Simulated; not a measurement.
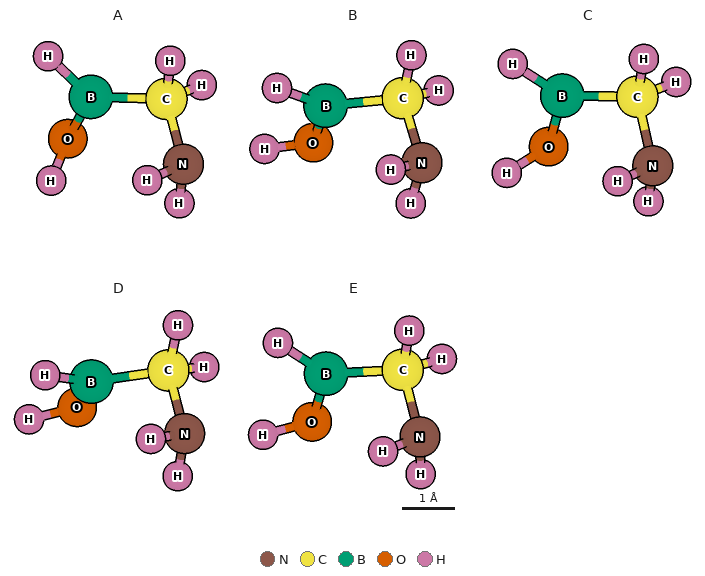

5 geometries from one relaxation of CH$_{6}$BNO (coarse preliminary run), in shuffled order. Style: ball-and-stick. Shown at a tilt.

The start comes from a force field.

Level of theory: RKS PBE-D4/def2-SVP. Settings: force threshold 0.03 eV/Å; at most 200 steps.

**Put them in the order of the run, from the start to the converged end.**

A, C, E, B, D. They are steps 0, 2, 4, 7, 13, at +32.5 kcal/mol, +15.5 kcal/mol, +3.56 kcal/mol, +0.83 kcal/mol relative to the last. The largest move after the best rigid fit is that of an H atom, 0.99 Å. By element the largest moves are H 0.99 Å, B 0.23 Å, N 0.20 Å, O 0.20 Å, C 0.12 Å. Some distances before and after: B–O 1.529 → 1.369 Å, C–N 1.402 → 1.492 Å, H–N 1.110 → 1.030 Å, H–O 1.007 → 0.974 Å. Bond angles that change, for instance: B–O–H 98.3° → 112.1°, N–C–B 111.3° → 103.1°, B–C–H 107.4° → 115.2°. Among other motions, groups turn about B–O by about 85°, B–C by about 40°. Over 13 geometry steps the energy falls by 32.5 kcal/mol. The largest force component goes from 3.7 to 0.0058 eV/Å.

Cost: a run of the calculation behind this (10 atoms in its input) took 18 s of wall time on 2 threads of Arm Neoverse V2. Command: `dft run in.yaml --threads 2 --pin off --events-out ev --progress --plain --max-ram 4352MiB`. The host was shared, and the program was a development build.
